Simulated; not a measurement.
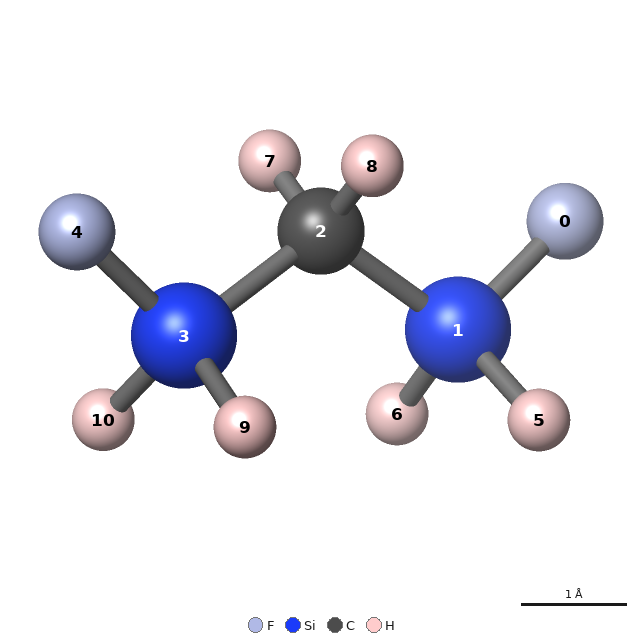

The picture shows the input geometry. Atoms are numbered from 0, in the order of the input.

Input:

```yaml
crystal:
  periodic: [false, false, false]
  atoms:
    - {symbol: F, position_ang: [-2.727158, -0.975035, 0.318751]}
    - {symbol: Si, position_ang: [-1.395532, -0.604808, -0.490710]}
    - {symbol: C, position_ang: [-0.130936, 0.055680, 0.696181]}
    - {symbol: Si, position_ang: [1.508677, 0.549411, -0.019395]}
    - {symbol: F, position_ang: [2.449199, 1.092342, 1.157961]}
    - {symbol: H, position_ang: [-1.760355, 0.412072, -1.506802]}
    - {symbol: H, position_ang: [-0.916930, -1.843720, -1.150783]}
    - {symbol: H, position_ang: [0.048212, -0.707901, 1.462470]}
    - {symbol: H, position_ang: [-0.560206, 0.930427, 1.199064]}
    - {symbol: H, position_ang: [1.355212, 1.644734, -1.007513]}
    - {symbol: H, position_ang: [2.195117, -0.610304, -0.638624]}
basis:
  gaussian: {orbitals: def2-SVP}
hamiltonian: {xc: {name: r2SCAN}, dispersion: d3bj}
md: {timestep: 0.5 fs, n_steps: 50, ensemble: nvt_langevin, temperature: 1000, initial_velocities: maxwell_boltzmann, friction: 0.01, seed: 320}
```

Command:

```sh
dft run in.yaml --threads 4 --pin off --events-out ev --progress --plain --max-ram 10444MiB
```

What the program printed (its end):

```
mean field -22311.91372667 eV, -819.9477058968 hartree, gradient 2.1e-5 eV, S^2 0.000000; 1 other end points of the search recorded, 0 dependent functions left out
the calculation of the forces begins
reference -22311.91373690 eV, -819.9477062728 hartree; 29, 29 occupied and 79, 79 virtual orbitals, 1194 factors
md step    50: t =    25.00 fs  T =   501.5 K  F+E_penalty+E_count = -22311.97977532 eV  E_kin = 0.713048 eV  (28 SCF iters)
Total energy: -22311.97978555 eV, -819.9501335160 hartree
Atom 0 at    -2.878715    -0.975827     0.194393 Å, force     1.866532     0.714177    -0.870014 eV/Å
Atom 1 at    -1.410775    -0.449204    -0.497063 Å, force    -1.498594     1.091410     0.278309 eV/Å
Atom 2 at    -0.104904    -0.187682     0.877518 Å, force    -0.053334     2.165134     0.557934 eV/Å
Atom 3 at     1.549261     0.456534     0.079893 Å, force    -1.515474    -0.297189    -0.850052 eV/Å
Atom 4 at     2.654994     1.052135     1.100974 Å, force     0.009079    -0.089482     0.225169 eV/Å
Atom 5 at    -1.605838     0.889158    -1.323221 Å, force    -0.097584    -1.080031     0.925712 eV/Å
Atom 6 at    -1.036095    -1.434274    -1.559004 Å, force     0.120783    -0.165754     0.398742 eV/Å
Atom 7 at    -0.018820    -1.159063     1.338344 Å, force     0.261247    -0.740754     0.682500 eV/Å
Atom 8 at    -0.427323     0.619103     1.743245 Å, force     0.506972    -1.871747    -2.154926 eV/Å
Atom 9 at     0.950873     1.626610    -0.729280 Å, force     0.809103    -0.559530     0.219830 eV/Å
Atom 10 at     2.216033    -0.655928    -0.777823 Å, force    -0.408731     0.833767     0.586797 eV/Å
Dipole moment:     0.181436    -0.072626    -0.050208 e Å
```

The run converged.

The run behind this (11 atoms in its input) took 63 s of wall time on 4 threads of AMD EPYC 9B14. The host was shared with other jobs. The program was a development build.
